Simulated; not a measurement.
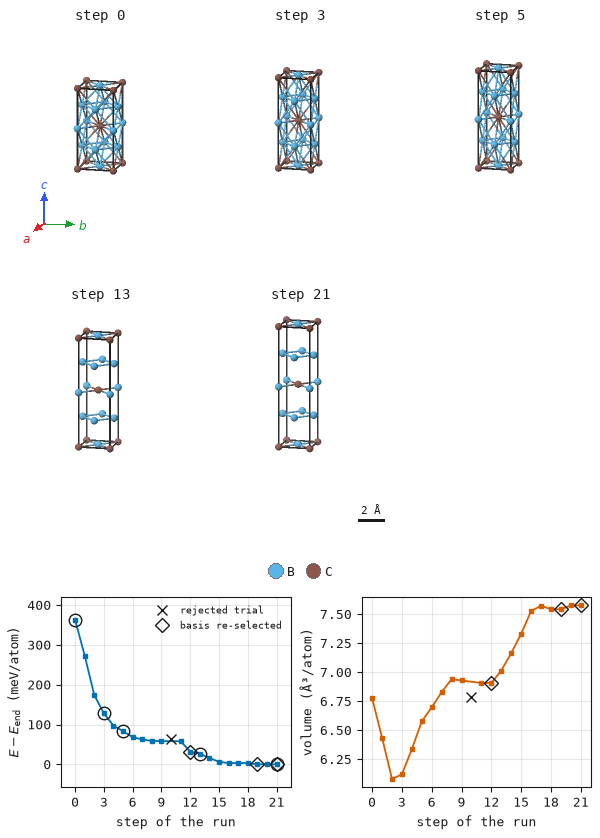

Frames of a relaxation of solid B3C (built on the TiAl3 (D0_22)_139 type) (coarse preliminary run), marked on the history of the run. A ball-and-stick model of the conventional cell (2 times the calculation's cell), seen slightly off an axis. Lengths and directions refer to the drawn axes.

Case: TiAl3 (D0_22) type (I4/mmm, No. 139).

These are results of an electronic-structure code, DFT PBE, scalar-relativistic, plane waves, PAW, not measurements. Settings: plane-wave cutoff 420 eV; k-point mesh 8 × 8 × 8; occupations gaussian; smearing width 0.1 eV; no spin polarisation; cell and atoms relaxed; force threshold 0.04 eV/Å; at most 70 steps.

**What happens along the run?**

The energy falls by 363 meV per atom in 17 accepted moves (21 points after the start). All forces vanish by symmetry, so only the cell relaxes. The pressure goes from −19.31 to 0.04 GPa. The line search rejected the trial step at point 10 of the run, counted from 0. The SCF was repeated 3 times at an unchanged geometry on a basis and grid sized afresh for the cell, which shifted the energy by 26.2 meV per atom at most. No atom moves by more than 0.005 Å relative to the cell. Cell: a = b 2.895 → 2.507 Å (−13.4 %), c 6.467 → 9.644 Å (+49.1 %). Volume +11.8 %. Some distances before and after: B–B 2.170 → 2.717 Å, B–C 2.170 → 2.717 Å, B–B 2.047 → 1.773 Å, B–C 2.047 → 1.773 Å. The space group stays I4/mmm (No. 139). Energy changes below include the shifts from bases selected anew. From step 0 to 3: volume −9.7 %, energy −235 meV per atom. From step 3 to 5: volume +7.5 %, energy −44.4 meV per atom. From step 5 to 13: volume +6.7 %, energy −56.6 meV per atom. From step 13 to 21: volume +8.0 %, energy −26.8 meV per atom.

```
step  E − E(0), meV/atom  pressure, GPa  volume, Å³/atom                      note
   0                0.00         -19.31            6.777                          
   1              -89.97         -11.12            6.437                          
   2             -189.27           7.65            6.082                          
   3             -235.07          11.41            6.119                          
   4             -265.72           6.32            6.338                          
   5             -279.48          -0.10            6.576                          
   6             -294.51           0.78            6.698                          
   7             -300.44          -0.34            6.829                          
   8             -304.03           0.49            6.940                          
   9             -304.53           0.04            6.929                          
  10             -298.66           0.43            6.786                  rejected
  11             -304.74          -0.17            6.907                          
  12             -330.97           2.21            6.907  same geometry, new basis
  13             -336.11           1.44            7.015                          
  14             -346.87           0.74            7.165                          
  15             -356.53           0.79            7.332                          
  16             -359.66           0.73            7.527                          
  17             -359.46          -0.67            7.573                          
  18             -359.66           0.00            7.543                          
  19             -362.83           0.11            7.543  same geometry, new basis
  20             -362.83           0.04            7.576                          
  21             -362.91           0.04            7.576  same geometry, new basis
```

The PBE cell relaxation behind this (4 atoms in its input) needed 33 s (wall time) on one thread of Arm Neoverse V2, with a peak memory of 0.32 GiB. The command was `dft run input.yaml --threads 1 --pin off --max-ram 2560MiB --backend cpu --events-out ev --progress --plain --runs-dir out`. The host was shared, and the program was a development build.
